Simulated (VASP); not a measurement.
# Geometry relaxation, with input and output: PbHNO$_{4}$ (part 1 of 8)

System: PbHNO$_{4}$ (P2/c, 14 atoms in the cell).
Method: Kohn-Sham DFT of a periodic cell, PBE, VASP PAW PBE potentials, recommended, no spin polarisation (VASP 6.6.1).

The structure was built on a prototype by a generator; it need not be a known phase. The run did not end well.

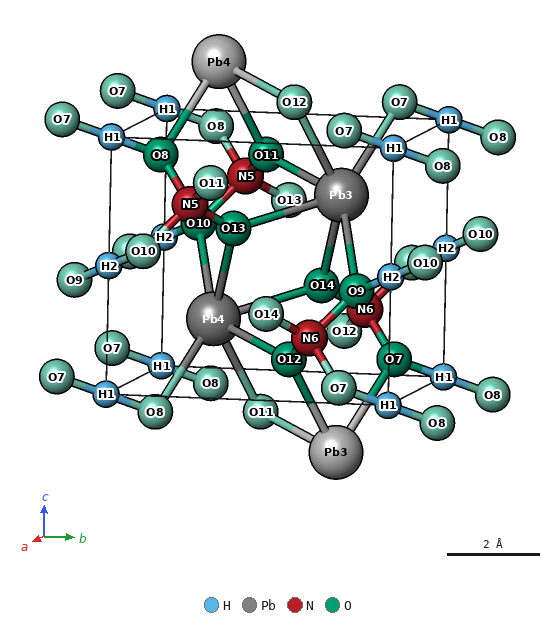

Fig. 1: The structure as given in the input (ball-and-stick view of the cell of the calculation, seen slightly off an axis; neighbours outside the cell are drawn fainter; atoms are numbered from 1 in the order of the input). An atom can appear more than once, as a periodic image.

INCAR:
```
SYSTEM = HPbNO4
PREC = Accurate
ENCUT = 520
EDIFF = 1E-6
ISMEAR = 0
SIGMA = 0.03
LREAL = .FALSE.
LASPH = .TRUE.
NELM = 120
ALGO = Normal
ISIF = 3
LWAVE = .FALSE.
LCHARG = .FALSE.
GGA = PE
IBRION = 2
NSW = 90
EDIFFG = -0.01
KPAR = 4
```

KPOINTS:
```
Automatic mesh
0
G
  6 4 6
  0 0 0
```

POSCAR:
```
HPbNO4
1.0
    4.5004677500      0.0000000000      0.0000000000
    0.0000000000      6.3820000000      0.0000000000
   -0.4437563200      0.0000000000      5.6029582700
H Pb N O
2 2 2 8
Direct
    0.0000000000      0.0000000000      0.0000000000
    0.0000000000      0.0000000000      0.5000000000
    0.5000000000      0.7220307100      0.7500000000
    0.5000000000      0.2779692900      0.2500000000
    0.0000000000      0.2834534600      0.7500000000
    0.0000000000      0.7165465400      0.2500000000
    0.1427035600      0.8519273000      0.0778165000
    0.8572964400      0.1480727000      0.9221835000
    0.8572964400      0.8519273000      0.4221835000
    0.1427035600      0.1480727000      0.5778165000
    0.2164132300      0.3968975200      0.8624459300
    0.7835867700      0.6031024800      0.1375540700
    0.7835867700      0.3968975200      0.6375540700
    0.2164132300      0.6031024800      0.3624459300
```

Launched with:
```bash
cat potpaw_PBE.64/H/POTCAR potpaw_PBE.64/Pb_d/POTCAR potpaw_PBE.64/N/POTCAR potpaw_PBE.64/O/POTCAR > POTCAR
mpirun -np 4 vasp_std > vasp.out
```

OSZICAR:
```
N       E                     dE             d eps       ncg     rms          rms(c)
DAV:   1     0.115285728712E+04    0.11529E+04   -0.43776E+04  6240   0.187E+03
DAV:   2     0.109728012635E+03   -0.10431E+04   -0.99981E+03  6952   0.516E+02
DAV:   3    -0.740074442434E+02   -0.18374E+03   -0.17846E+03  7600   0.232E+02
DAV:   4    -0.855294919725E+02   -0.11522E+02   -0.11408E+02  8184   0.621E+01
DAV:   5    -0.860149161173E+02   -0.48542E+00   -0.48399E+00  8960   0.120E+01    0.207E+01
DAV:   6    -0.766841598569E+02    0.93308E+01   -0.46903E+01  9596   0.337E+01    0.846E+00
DAV:   7    -0.765373225643E+02    0.14684E+00   -0.46115E+00  7360   0.108E+01    0.480E+00
DAV:   8    -0.765012301991E+02    0.36092E-01   -0.12416E+00  9720   0.526E+00    0.157E+00
DAV:   9    -0.764643144002E+02    0.36916E-01   -0.25927E-01  7904   0.269E+00    0.441E-01
DAV:  10    -0.764703770068E+02   -0.60626E-02   -0.46296E-02  9024   0.123E+00    0.230E-01
DAV:  11    -0.764705320403E+02   -0.15503E-03   -0.33212E-03  8096   0.370E-01    0.804E-02
DAV:  12    -0.764707952702E+02   -0.26323E-03   -0.91086E-04  8300   0.168E-01    0.420E-02
DAV:  13    -0.764708584713E+02   -0.63201E-04   -0.15336E-04  7024   0.679E-02    0.140E-02
DAV:  14    -0.764708679577E+02   -0.94865E-05   -0.24694E-05  8456   0.259E-02    0.514E-03
DAV:  15    -0.764708703287E+02   -0.23710E-05   -0.35369E-06  5864   0.116E-02    0.130E-03
DAV:  16    -0.764708704738E+02   -0.14502E-06   -0.39108E-07  4536   0.507E-03
   1 F= -.76470870E+02 E0= -.76470870E+02  d E =-.764709E+02
       N       E                     dE             d eps       ncg     rms          rms(c)
DAV:   1    -0.764842216811E+02   -0.13351E-01   -0.92202E+00  6240   0.161E+01    0.814E-01
DAV:   2    -0.764928761391E+02   -0.86545E-02   -0.21780E-01  9544   0.307E+00    0.487E-01
DAV:   3    -0.764912298918E+02    0.16462E-02   -0.10376E-02  7708   0.613E-01    0.286E-01
DAV:   4    -0.764905575159E+02    0.67238E-03   -0.51195E-03  9276   0.471E-01    0.100E-01
DAV:   5    -0.764903863178E+02    0.17120E-03   -0.99292E-04  9336   0.235E-01    0.382E-02
DAV:   6    -0.764903962458E+02   -0.99281E-05   -0.28351E-04  7692   0.885E-02    0.248E-02
DAV:   7    -0.764903929306E+02    0.33152E-05   -0.34529E-05  8784   0.399E-02    0.468E-03
DAV:   8    -0.764903933708E+02   -0.44015E-06   -0.54121E-06  6404   0.141E-02
   2 F= -.76490393E+02 E0= -.76490393E+02  d E =-.195229E-01
       N       E                     dE             d eps       ncg     rms          rms(c)
DAV:   1    -0.764905431548E+02   -0.15022E-03   -0.79345E-02  6352   0.149E+00    0.752E-02
DAV:   2    -0.764906179273E+02   -0.74772E-04   -0.18671E-03  9592   0.285E-01    0.450E-02
DAV:   3    -0.764906039261E+02    0.14001E-04   -0.86515E-05  7664   0.550E-02    0.266E-02
DAV:   4    -0.764905983919E+02    0.55341E-05   -0.43628E-05  8904   0.430E-02    0.929E-03
DAV:   5    -0.764905969260E+02    0.14659E-05   -0.82868E-06  7892   0.217E-02    0.359E-03
DAV:   6    -0.764905969615E+02   -0.35539E-07   -0.24877E-06  4584   0.951E-03
   3 F= -.76490597E+02 E0= -.76490597E+02  d E =-.197265E-01
       N       E                     dE             d eps       ncg     rms          rms(c)
DAV:   1    -0.764860876052E+02    0.45093E-02   -0.84441E+00  6248   0.156E+01    0.750E-01
DAV:   2    -0.765030025427E+02   -0.16915E-01   -0.23996E-01  8840   0.292E+00    0.399E-01
DAV:   3    -0.765010431102E+02    0.19594E-02   -0.89690E-03  8016   0.682E-01    0.180E-01
DAV:   4    -0.765007925094E+02    0.25060E-03   -0.17727E-03  9592   0.320E-01    0.605E-02
DAV:   5    -0.765007920582E+02    0.45118E-06   -0.22754E-04  8996   0.101E-01    0.248E-02
DAV:   6    -0.765007925379E+02   -0.47969E-06   -0.32732E-05  7328   0.340E-02    0.120E-02
DAV:   7    -0.765007908002E+02    0.17377E-05   -0.10370E-05  7620   0.272E-02    0.386E-03
DAV:   8    -0.765007908043E+02   -0.41027E-08   -0.12598E-06  3880   0.726E-03
   4 F= -.76500791E+02 E0= -.76500791E+02  d E =-.101938E-01
       N       E                     dE             d eps       ncg     rms          rms(c)
DAV:   1    -0.765007814898E+02    0.93103E-05   -0.30044E-02  6328   0.930E-01    0.455E-02
DAV:   2    -0.765008393658E+02   -0.57876E-04   -0.84471E-04  8952   0.174E-01    0.233E-02
DAV:   3    -0.765008326031E+02    0.67627E-05   -0.29996E-05  8132   0.394E-02    0.106E-02
DAV:   4    -0.765008317780E+02    0.82510E-06   -0.56080E-06  6716   0.191E-02
   5 F= -.76500832E+02 E0= -.76500832E+02  d E =-.102348E-01
       N       E                     dE             d eps       ncg     rms          rms(c)
DAV:   1    -0.765015275068E+02   -0.69490E-03   -0.68767E+00  6720   0.135E+01    0.636E-01
DAV:   2    -0.765124261520E+02   -0.10899E-01   -0.15761E-01  8952   0.235E+00    0.303E-01
DAV:   3    -0.765115325366E+02    0.89362E-03   -0.47337E-03  8892   0.470E-01    0.158E-01
DAV:   4    -0.765113116854E+02    0.22085E-03   -0.12204E-03  9636   0.268E-01    0.421E-02
DAV:   5    -0.765113162258E+02   -0.45403E-05   -0.18799E-04  7896   0.923E-02    0.231E-02
DAV:   6    -0.765113216358E+02   -0.54101E-05   -0.65126E-05  9168   0.473E-02    0.145E-02
DAV:   7    -0.765113194646E+02    0.21712E-05   -0.16877E-05  8072   0.297E-02    0.425E-03
DAV:   8    -0.765113200517E+02   -0.58706E-06   -0.28843E-06  5820   0.914E-03
   6 F= -.76511320E+02 E0= -.76511320E+02  d E =-.104883E-01
       N       E                     dE             d eps       ncg     rms          rms(c)
DAV:   1    -0.765066426498E+02    0.46768E-02   -0.50090E+00  6720   0.115E+01    0.543E-01
DAV:   2    -0.765145318805E+02   -0.78892E-02   -0.11451E-01  8968   0.201E+00    0.259E-01
DAV:   3    -0.765138724545E+02    0.65943E-03   -0.34416E-03  8852   0.402E-01    0.134E-01
DAV:   4    -0.765137129086E+02    0.15955E-03   -0.86897E-04  9676   0.226E-01    0.357E-02
DAV:   5    -0.765137170784E+02   -0.41698E-05   -0.13251E-04  7856   0.777E-02    0.194E-02
DAV:   6    -0.765137212161E+02   -0.41377E-05   -0.44806E-05  8952   0.394E-02    0.121E-02
DAV:   7    -0.765137197594E+02    0.14568E-05   -0.11796E-05  7528   0.251E-02    0.356E-03
DAV:   8    -0.765137201904E+02   -0.43100E-06   -0.19431E-06  4472   0.787E-03
   7 F= -.76513720E+02 E0= -.76513720E+02  d E =-.128884E-01
       N       E                     dE             d eps       ncg     rms          rms(c)
DAV:   1    -0.765183322354E+02   -0.46125E-02   -0.41008E+00  6712   0.103E+01    0.565E-01
DAV:   2    -0.765236829925E+02   -0.53508E-02   -0.93398E-02  9272   0.184E+00    0.291E-01
DAV:   3    -0.765224236495E+02    0.12593E-02   -0.26232E-03  9540   0.350E-01    0.141E-01
DAV:   4    -0.765221222467E+02    0.30140E-03   -0.88968E-04  9460   0.220E-01    0.271E-02
DAV:   5    -0.765221317880E+02   -0.95412E-05   -0.15900E-04  7816   0.814E-02    0.145E-02
DAV:   6    -0.765221321998E+02   -0.41182E-06   -0.97540E-06  8212   0.213E-02
   8 F= -.76522132E+02 E0= -.76522132E+02  d E =-.841201E-02
       N       E                     dE             d eps       ncg     rms          rms(c)
DAV:   1    -0.764991418977E+02    0.22990E-01   -0.32605E+01  6640   0.290E+01    0.163E+00
DAV:   2    -0.765445946676E+02   -0.45453E-01   -0.79246E-01  9132   0.524E+00    0.831E-01
DAV:   3    -0.765348860978E+02    0.97086E-02   -0.22100E-02  9404   0.986E-01    0.428E-01
DAV:   4    -0.765320718319E+02    0.28143E-02   -0.78362E-03  9592   0.639E-01    0.839E-02
DAV:   5    -0.765321348710E+02   -0.63039E-04   -0.14643E-03  7796   0.242E-01    0.445E-02
DAV:   6    -0.765321374843E+02   -0.26133E-05   -0.91911E-05  8652   0.662E-02    0.281E-02
DAV:   7    -0.765321430982E+02   -0.56139E-05   -0.28502E-05  8180   0.353E-02    0.802E-03
DAV:   8    -0.765321431693E+02   -0.71057E-07   -0.73917E-06  7120   0.158E-02
   9 F= -.76532143E+02 E0= -.76532143E+02  d E =-.184230E-01
       N       E                     dE             d eps       ncg     rms          rms(c)
DAV:   1    -0.765428907626E+02   -0.10748E-01   -0.45667E+00  6624   0.113E+01    0.763E-01
DAV:   2    -0.765456913597E+02   -0.28006E-02   -0.11191E-01  9008   0.219E+00    0.421E-01
DAV:   3    -0.765423984343E+02    0.32929E-02   -0.57572E-03  9288   0.567E-01    0.153E-01
DAV:   4    -0.765419844340E+02    0.41400E-03   -0.12753E-03  9292   0.259E-01    0.331E-02
DAV:   5    -0.765419983334E+02   -0.13899E-04   -0.20575E-04  8088   0.931E-02    0.190E-02
DAV:   6    -0.765419999756E+02   -0.16422E-05   -0.19353E-05  8756   0.376E-02    0.922E-03
DAV:   7    -0.765420014821E+02   -0.15065E-05   -0.38921E-06  5988   0.152E-02    0.311E-03
DAV:   8    -0.765420016220E+02   -0.13990E-06   -0.15607E-06  4036   0.884E-03
  10 F= -.76542002E+02 E0= -.76542002E+02  d E =-.985845E-02
       N       E                     dE             d eps       ncg     rms          rms(c)
DAV:   1    -0.765544537797E+02   -0.12452E-01   -0.21688E+01  6528   0.247E+01    0.168E+00
DAV:   2    -0.765692153216E+02   -0.14762E-01   -0.55598E-01  8848   0.479E+00    0.921E-01
DAV:   3    -0.765539672850E+02    0.15248E-01   -0.27231E-02  9396   0.121E+00    0.354E-01
DAV:   4    -0.765516618243E+02    0.23055E-02   -0.57196E-03  9292   0.553E-01    0.728E-02
DAV:   5    -0.765517278493E+02   -0.66025E-04   -0.10566E-03  8068   0.212E-01    0.420E-02
DAV:   6    -0.765517328731E+02   -0.50238E-05   -0.89158E-05  9020   0.813E-02    0.202E-02
DAV:   7    -0.765517390175E+02   -0.61444E-05   -0.19883E-05  7584   0.332E-02    0.615E-03
DAV:   8    -0.765517398973E+02   -0.87981E-06   -0.79479E-06  7304   0.165E-02
  11 F= -.76551740E+02 E0= -.76551740E+02  d E =-.195967E-01
       N       E                     dE             d eps       ncg     rms          rms(c)
DAV:   1    -0.765627135339E+02   -0.10975E-01   -0.68418E+00  6360   0.139E+01    0.930E-01
DAV:   2    -0.765693842699E+02   -0.66707E-02   -0.19778E-01  9204   0.294E+00    0.531E-01
DAV:   3    -0.765641840570E+02    0.52002E-02   -0.99522E-03  9636   0.750E-01    0.224E-01
DAV:   4    -0.765632641328E+02    0.91992E-03   -0.31206E-03  8960   0.394E-01    0.624E-02
DAV:   5    -0.765632478012E+02    0.16332E-04   -0.77840E-04  8276   0.191E-01    0.272E-02
DAV:   6    -0.765632495416E+02   -0.17404E-05   -0.80539E-05  7780   0.627E-02    0.161E-02
DAV:   7    -0.765632525102E+02   -0.29686E-05   -0.22209E-05  7868   0.297E-02    0.568E-03
DAV:   8    -0.765632525907E+02   -0.80490E-07   -0.20668E-06  4656   0.981E-03
  12 F= -.76563253E+02 E0= -.76563253E+02  d E =-.115127E-01
       N       E                     dE             d eps       ncg     rms          rms(c)
DAV:   1    -0.765707685708E+02   -0.75161E-02   -0.34076E+01  6368   0.310E+01    0.209E+00
DAV:   2    -0.766045839496E+02   -0.33815E-01   -0.10051E+00  8924   0.655E+00    0.119E+00
DAV:   3    -0.765796320646E+02    0.24952E-01   -0.52614E-02  9696   0.168E+00    0.523E-01
DAV:   4    -0.765745947824E+02    0.50373E-02   -0.16388E-02  8812   0.880E-01    0.144E-01
DAV:   5    -0.765744672134E+02    0.12757E-03   -0.40001E-03  8152   0.435E-01    0.612E-02
DAV:   6    -0.765744830093E+02   -0.15796E-04   -0.44576E-04  7708   0.142E-01    0.375E-02
DAV:   7    -0.765744954486E+02   -0.12439E-04   -0.10795E-04  8412   0.639E-02    0.124E-02
DAV:   8    -0.765744962075E+02   -0.75887E-06   -0.11753E-05  7532   0.208E-02    0.598E-03
DAV:   9    -0.765744964700E+02   -0.26251E-06   -0.48084E-06  6212   0.131E-02
  13 F= -.76574496E+02 E0= -.76574496E+02  d E =-.227566E-01
       N       E                     dE             d eps       ncg     rms          rms(c)
DAV:   1    -0.765825475959E+02   -0.80514E-02   -0.14478E+01  6488   0.199E+01    0.126E+00
DAV:   2    -0.765970365729E+02   -0.14489E-01   -0.37303E-01  8776   0.395E+00    0.689E-01
DAV:   3    -0.765875594322E+02    0.94771E-02   -0.18376E-02  8652   0.107E+00    0.295E-01
DAV:   4    -0.765862483183E+02    0.13111E-02   -0.61706E-03  9304   0.520E-01    0.957E-02
DAV:   5    -0.765861711236E+02    0.77195E-04   -0.14816E-03  8548   0.264E-01    0.358E-02
DAV:   6    -0.765861648520E+02    0.62717E-05   -0.17276E-04  7908   0.908E-02    0.202E-02
DAV:   7    -0.765861682356E+02   -0.33836E-05   -0.42991E-05  8360   0.389E-02    0.908E-03
DAV:   8    -0.765861678096E+02    0.42605E-06   -0.55391E-06  6328   0.159E-02
  14 F= -.76586168E+02 E0= -.76586168E+02  d E =-.116713E-01
       N       E                     dE             d eps       ncg     rms          rms(c)
DAV:   1    -0.765864902869E+02   -0.32205E-03   -0.12345E+01  6424   0.183E+01    0.116E+00
DAV:   2    -0.765991438342E+02   -0.12654E-01   -0.31926E-01  8800   0.367E+00    0.635E-01
DAV:   3    -0.765911500278E+02    0.79938E-02   -0.15540E-02  8720   0.977E-01    0.272E-01
DAV:   4    -0.765900197936E+02    0.11302E-02   -0.50845E-03  9336   0.480E-01    0.861E-02
DAV:   5    -0.765899635810E+02    0.56213E-04   -0.12032E-03  8568   0.236E-01    0.329E-02
DAV:   6    -0.765899585353E+02    0.50457E-05   -0.13380E-04  7952   0.808E-02    0.184E-02
DAV:   7    -0.765899612105E+02   -0.26752E-05   -0.31281E-05  8092   0.339E-02    0.773E-03
DAV:   8    -0.765899609689E+02    0.24163E-06   -0.41293E-06  5928   0.137E-02
  15 F= -.76589961E+02 E0= -.76589961E+02  d E =-.154645E-01
       N       E                     dE             d eps       ncg     rms          rms(c)
DAV:   1    -0.765836454683E+02    0.63157E-02   -0.18643E+01  6288   0.225E+01    0.140E+00
DAV:   2    -0.766087262319E+02   -0.25081E-01   -0.52142E-01  9120   0.455E+00    0.796E-01
DAV:   3    -0.765987981085E+02    0.99281E-02   -0.19852E-02  9096   0.102E+00    0.397E-01
DAV:   4    -0.765963798615E+02    0.24182E-02   -0.10561E-02  9096   0.715E-01    0.122E-01
DAV:   5    -0.765961885899E+02    0.19127E-03   -0.26043E-03  7984   0.364E-01    0.413E-02
DAV:   6    -0.765962090642E+02   -0.20474E-04   -0.29311E-04  7468   0.106E-01    0.266E-02
DAV:   7    -0.765962123402E+02   -0.32759E-05   -0.50010E-05  8992   0.420E-02    0.820E-03
DAV:   8    -0.765962128771E+02   -0.53690E-06   -0.52418E-06  6596   0.130E-02
  16 F= -.76596213E+02 E0= -.76596213E+02  d E =-.625191E-02
       N       E                     dE             d eps       ncg     rms          rms(c)
DAV:   1    -0.765962087048E+02    0.36354E-05   -0.92536E-03  6352   0.500E-01    0.306E-02
DAV:   2    -0.765962209499E+02   -0.12245E-04   -0.25373E-04  9200   0.106E-01    0.176E-02
DAV:   3    -0.765962161431E+02    0.48068E-05   -0.97753E-06  8192   0.249E-02    0.873E-03
DAV:   4    -0.765962150481E+02    0.10950E-05   -0.57618E-06  7104   0.173E-02    0.255E-03
DAV:   5    -0.765962149384E+02    0.10975E-06   -0.12119E-06  3736   0.968E-03
  17 F= -.76596215E+02 E0= -.76596215E+02  d E =-.625397E-02
       N       E                     dE             d eps       ncg     rms          rms(c)
DAV:   1    -0.766195894820E+02   -0.23374E-01   -0.16862E+01  6328   0.231E+01    0.175E+00
DAV:   2    -0.766179702075E+02    0.16193E-02   -0.54439E-01  9288   0.479E+00    0.886E-01
DAV:   3    -0.766043874187E+02    0.13583E-01   -0.28562E-02  8616   0.139E+00    0.391E-01
DAV:   4    -0.766021590048E+02    0.22284E-02   -0.92131E-03  9700   0.690E-01    0.129E-01
DAV:   5    -0.766020527660E+02    0.10624E-03   -0.22590E-03  8724   0.331E-01    0.548E-02
DAV:   6    -0.766020222235E+02    0.30542E-04   -0.35037E-04  8308   0.136E-01    0.244E-02
DAV:   7    -0.766020331012E+02   -0.10878E-04   -0.81399E-05  8592   0.599E-02    0.928E-03
DAV:   8    -0.766020330073E+02    0.93857E-07   -0.55950E-06  7372   0.165E-02
  18 F= -.76602033E+02 E0= -.76602033E+02  d E =-.581807E-02
       N       E                     dE             d eps       ncg     rms          rms(c)
DAV:   1    -0.766026108820E+02   -0.57778E-03   -0.43905E-01  6352   0.375E+00    0.279E-01
DAV:   2    -0.766025430170E+02    0.67865E-04   -0.13661E-02  9208   0.794E-01    0.144E-01
DAV:   3    -0.766021815976E+02    0.36142E-03   -0.84351E-04  8620   0.242E-01    0.602E-02
DAV:   4    -0.766021316666E+02    0.49931E-04   -0.22890E-04  9520   0.109E-01    0.208E-02
DAV:   5    -0.766021304917E+02    0.11749E-05   -0.55166E-05  9148   0.506E-02    0.864E-03
DAV:   6    -0.766021301580E+02    0.33371E-06   -0.72345E-06  7220   0.205E-02
  19 F= -.76602130E+02 E0= -.76602130E+02  d E =-.591522E-02
       N       E                     dE             d eps       ncg     rms          rms(c)
DAV:   1    -0.766148052746E+02   -0.12675E-01   -0.18337E+01  6240   0.232E+01    0.170E+00
DAV:   2    -0.766213288269E+02   -0.65236E-02   -0.55086E-01  9436   0.474E+00    0.884E-01
DAV:   3    -0.766088787298E+02    0.12450E-01   -0.25067E-02  9024   0.133E+00    0.414E-01
DAV:   4    -0.766064547566E+02    0.24240E-02   -0.75380E-03  9040   0.641E-01    0.128E-01
DAV:   5    -0.766063550385E+02    0.99718E-04   -0.17826E-03  9344   0.283E-01    0.492E-02
DAV:   6    -0.766063421912E+02    0.12847E-04   -0.26390E-04  8644   0.127E-01    0.228E-02
```

Cost: the PBE cell relaxation behind this (14 atoms in its input) lasted 49 min of wall time on 4 MPI ranks of Intel Xeon 6975P-C (Granite Rapids). The host was shared, so the time is rough.
